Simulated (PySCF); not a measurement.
# Excited-state calculation, with input and output: C7H9BO

The run: excited-state calculation of C7H9BO, SMILES Bc1cccc(OC)c1. Method and program: TDDFT PBE0/6-31++G**, vertical, gas phase, core orbitals frozen in the response (PySCF 2.14.0).

The geometry comes from this level: GFN2-xTB. It belongs to a series of runs on one base structure; here: PBE0/6-31++G**; 3 states; guess vsap.

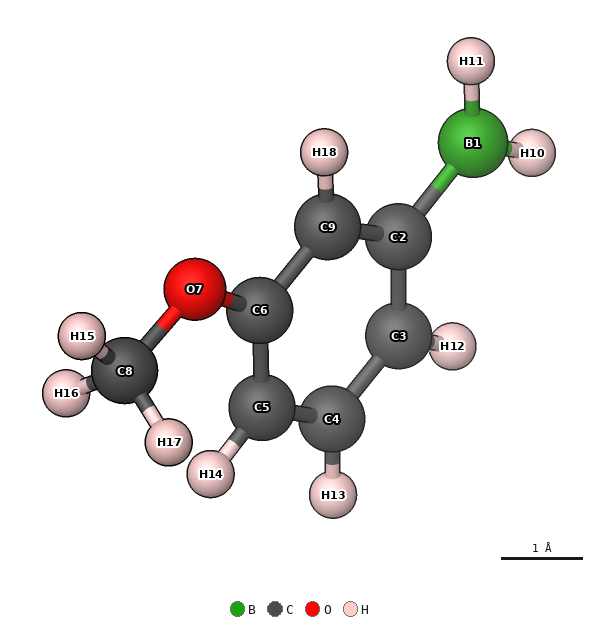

Fig. 1: The input geometry (ball-and-stick view, seen at a tilt; atoms are numbered from 1 in the order of the input). Bond lengths as drawn: B–C 1.55 Å, B–H 1.17 Å, C–C 1.38 to 1.40 Å, C–H 1.08 to 1.10 Å and C–O 1.36 to 1.41 Å.

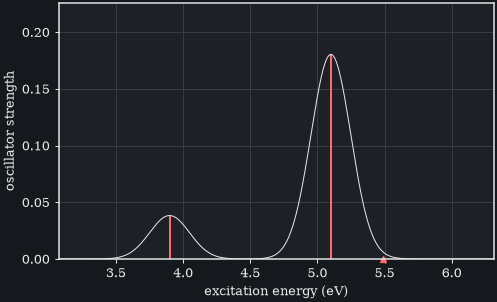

Fig. 2: Computed excitations as sticks (degenerate states added up, dark ones marked on the axis), with a Gaussian envelope of 0.35 eV full width at half maximum, scaled to the tallest. Of the 3 states the lowest lies at 3.90 eV (f = 0.038); the strongest line is at 5.10 eV, or 243 nm (f = 0.180).

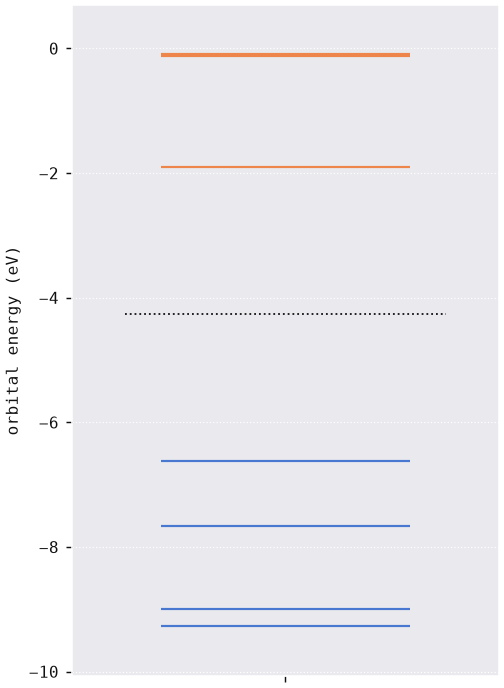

Fig. 3: Orbital energies near the frontier; the dotted line parts filled from empty levels, and levels within 0.02 eV of each other stand side by side. Highest filled −6.62 eV, lowest empty −1.91 eV, 4.71 eV apart.

The input and output of the run follow.

## The input
```
{"job": {"kind": "uv", "xc": "PBE0", "basis": "6-31++G**", "nstates": 3, "ntriplets": 2, "tda": false, "scf": {"guess": "vsap"}}, "charge": 0, "multiplicity": 1}
B     -3.045625    -1.139659    -0.189311
C     -1.719918    -0.347131    -0.150036
C     -1.684237     1.040869    -0.362622
C     -0.495174     1.737339    -0.324695
C      0.703806     1.085159    -0.073983
C      0.703206    -0.289168     0.140732
O      1.813104    -1.040277     0.395628
C      3.062564    -0.398351     0.452866
C     -0.503099    -0.984808     0.099903
H     -4.053892    -0.585548    -0.398684
H     -3.043587    -2.294708    -0.009818
H     -2.606276     1.567353    -0.558876
H     -0.485260     2.805416    -0.490845
H      1.619231     1.656310    -0.049577
H      3.787066    -1.182623     0.666336
H      3.316724     0.076686    -0.500539
H      3.095967     0.349578     1.252055
H     -0.473360    -2.050119     0.269813
```

The first line tells a small driver script what to run in PySCF; the rest is the geometry in Å.

Launched with:
```bash
OMP_NUM_THREADS=1 python <driver script> task.json out
```

## Output
```
final grid: 149224 points
cycle   1  E = -364.7272783075  dE =  5.574e+00  |g| = 4.183e+00  |ddm| = 3.616e+02
cycle   2  E = -340.2053520860  dE =  2.452e+01  |g| = 9.748e+00  |ddm| = 3.706e+02
cycle   3  E = -370.1965418030  dE = -2.999e+01  |g| = 2.418e+00  |ddm| = 2.590e+02
cycle   4  E = -371.2101079668  dE = -1.014e+00  |g| = 1.398e+00  |ddm| = 5.478e+01
cycle   5  E = -371.7380385192  dE = -5.279e-01  |g| = 3.969e-01  |ddm| = 1.018e+01
cycle   6  E = -371.7589595064  dE = -2.092e-02  |g| = 2.533e-01  |ddm| = 5.424e+00
cycle   7  E = -371.7770526568  dE = -1.809e-02  |g| = 5.085e-02  |ddm| = 4.659e+00
cycle   8  E = -371.7775852726  dE = -5.326e-04  |g| = 2.160e-02  |ddm| = 5.895e-01
cycle   9  E = -371.7776908161  dE = -1.055e-04  |g| = 8.003e-03  |ddm| = 5.652e-01
cycle  10  E = -371.7777094694  dE = -1.865e-05  |g| = 2.327e-03  |ddm| = 1.717e-01
cycle  11  E = -371.7777109603  dE = -1.491e-06  |g| = 4.964e-04  |ddm| = 3.705e-02
cycle  12  E = -371.7777110452  dE = -8.495e-08  |g| = 1.405e-04  |ddm| = 8.170e-03
cycle  13  E = -371.7777110527  dE = -7.543e-09  |g| = 6.295e-05  |ddm| = 6.370e-03
cycle  14  E = -371.7777110536  dE = -8.916e-10  |g| = 1.410e-05  |ddm| = 4.636e-04
converged SCF energy = -371.7777110536

Static polarisability (au): isotropic 100.317, principal 58.007 104.894 138.050

Singlet excitations
state   eV       nm        f      main configurations
  1   3.8998    317.9   0.03831   H->L 0.96
  2   5.1009    243.1   0.18035   H-1->L 0.87, H->L+1 0.10
  3   5.4866    226.0   0.00025   H-2->L 0.94

Triplet excitations (Tamm-Dancoff, eV): 3.0942 3.6337
```

## Key numbers

- outcome: converged
- total energy: −371.777711 hartree
- HOMO: −6.62 eV
- LUMO: −1.91 eV
- dipole moment: 2.93 D
- mean polarisability: 100.32 a.u.
- lowest singlet excitation: 3.90 eV
- hardware: 1 CPU thread, shared host
- wall time: 46 s
- peak memory: 0.91 GiB

Settings noted for this run: PBE0/6-31++G**; 3 states; guess vsap.

Hardware used: one thread of Intel Xeon Platinum 8488C. The machine was shared with other jobs.
